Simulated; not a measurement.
## Electronic structure of C2H9InOSi (SMILES C[CH2][InH][O][SiH3]) in real space

Input

```
crystal:
  periodic: [false, false, false]
  atoms:
    - {symbol: C, position_ang: [0.148967, 0.385031, 1.618373]}
    - {symbol: C, position_ang: [0.027507, -1.126049, 1.487507]}
    - {symbol: In, position_ang: [-0.173822, -1.811272, -0.539022]}
    - {symbol: O, position_ang: [-0.165562, -0.287979, -1.841164]}
    - {symbol: Si, position_ang: [-0.053344, 1.314499, -2.010487]}
    - {symbol: H, position_ang: [1.022020, 0.772869, 1.088665]}
    - {symbol: H, position_ang: [0.246006, 0.682849, 2.667296]}
    - {symbol: H, position_ang: [-0.723640, 0.902534, 1.213338]}
    - {symbol: H, position_ang: [-0.838082, -1.505849, 2.038297]}
    - {symbol: H, position_ang: [0.899119, -1.634610, 1.909902]}
    - {symbol: H, position_ang: [-0.342634, -3.267349, -1.416526]}
    - {symbol: H, position_ang: [-0.127419, 1.693822, -3.449908]}
    - {symbol: H, position_ang: [-1.153591, 2.033353, -1.297193]}
    - {symbol: H, position_ang: [1.234474, 1.848151, -1.469087]}
basis:
  gaussian: {orbitals: def2-TZVPP}
hamiltonian: {xc: pbe0, dispersion: d4}
output: {orbitals: {seedname: orbitals}}
```

Command:

```sh
dft run in.yaml --threads 2 --pin off --events-out ev --progress --plain --max-ram 32768MiB --backend cuda --devices 0, --max-vram 18GiB
```

Geometry: PBE0-D4/def2-TZVP; core potentials replace the inner electrons of In.

The calculation used an electronic-structure code, RKS PBE0-D4/def2-TZVPP.

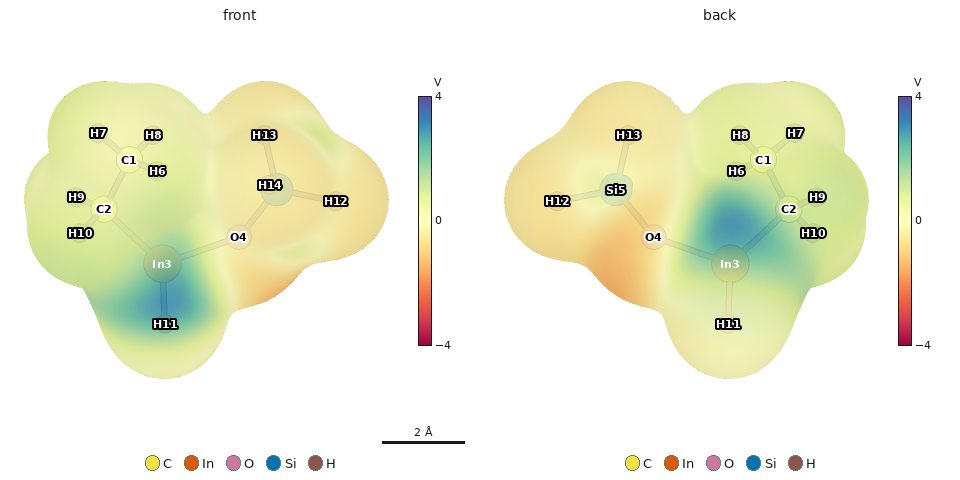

Figure 1. The molecular electrostatic potential painted on the density surface at 0.002 e/bohr³, seen from the front and from behind; red is negative and blue positive.

**Which sites attract a positive test charge, and which a negative one?**

A positive charge is drawn to the negative regions and a negative charge to the positive ones. The most negative region (about −1.5 V, or −35 kcal/mol for a unit charge) lies over O4, the most positive (about +3.0 V, or +69 kcal/mol for a unit charge) over In3. O4 is a likely acceptor of a hydrogen bond.

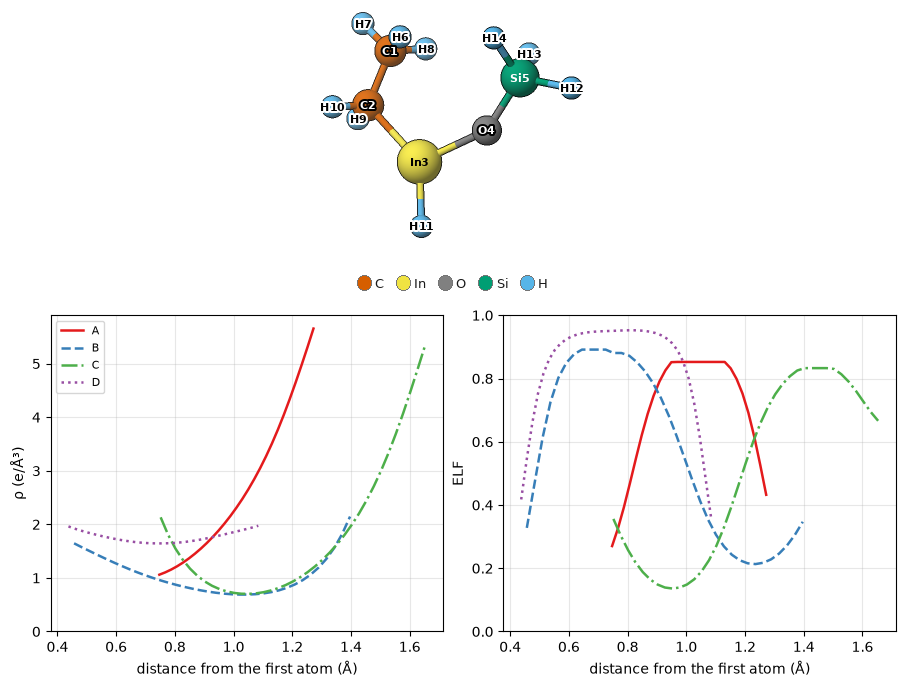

Figure 2. Electron density and ELF along straight lines between neighbouring atoms. The curves leave out the atomic cores. The structure is drawn too.

**Which curve belongs to which contact (C–C, C–In, In–O and Si–O)? The first atom named is at distance zero.**

Curve A: Si–O (1.62 Å): ρ at the midpoint is about 1.2 e/Å³; the ELF peaks at about 0.85 between the atoms: a polar covalent bond. Curve B: C–In (2.15 Å): the density is about 0.7 e/Å³ at the midpoint; the ELF peaks at about 0.90 in the valence shell of C, 0.6 Å from its nucleus, and drops to about 0.20 between the two atoms. Curve C: In–O (2.00 Å): ρ is about 0.72 e/Å³ halfway; the ELF peaks at about 0.85 in the valence shell of O, 0.6 Å from its nucleus, and drops to about 0.15 between the two atoms. Curve D: C–C (1.52 Å): the density is about 1.6 e/Å³ at the midpoint; the ELF peaks at about 0.95 between the atoms; a shared electron pair.

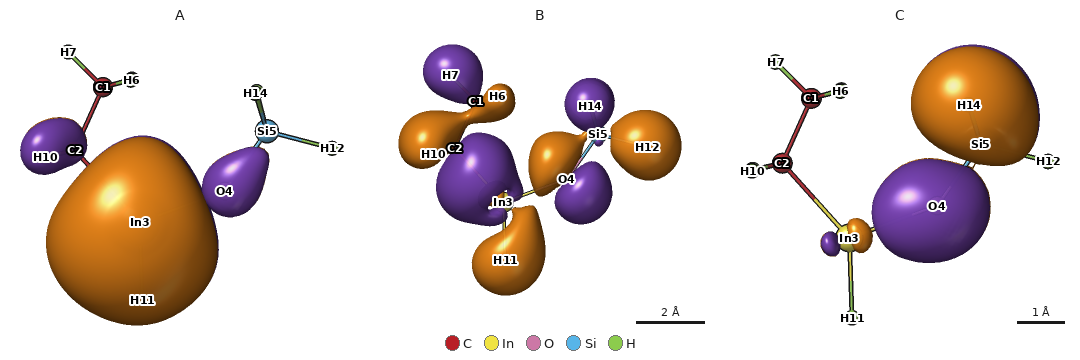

Figure 3. Three frontier orbitals at ±0.06 Å⁻³ᐟ² (orange and purple are the two phases), in no order.

**Which picture is the HOMO−1, the HOMO and the LUMO?**

C is the HOMO−1 (−7.92 eV). It lies mainly on O4 (about 40 %), Si5 (about 20 %), H13 (about 15 %) and H14 (about 15 %). B is the HOMO (−7.41 eV). It lies mainly on O4 (about 25 %), C2 (about 20 %), In3 (about 15 %), Si5 (about 10 %), H11 (about 5 %) and H12 (about 5 %). A is the LUMO (−1.40 eV). It lies mainly on In3 (about 80 %).

**What is the HOMO–LUMO gap?**

6.01 eV between the orbital energies.

Run time: the PBE0-D4/def2-TZVPP single point behind this (14 atoms in its input) needed 3.4 s (wall time) on one NVIDIA H100 GPU, with 2 threads of AMD EPYC 7R13. The host and GPU were shared, and the program was a development build.
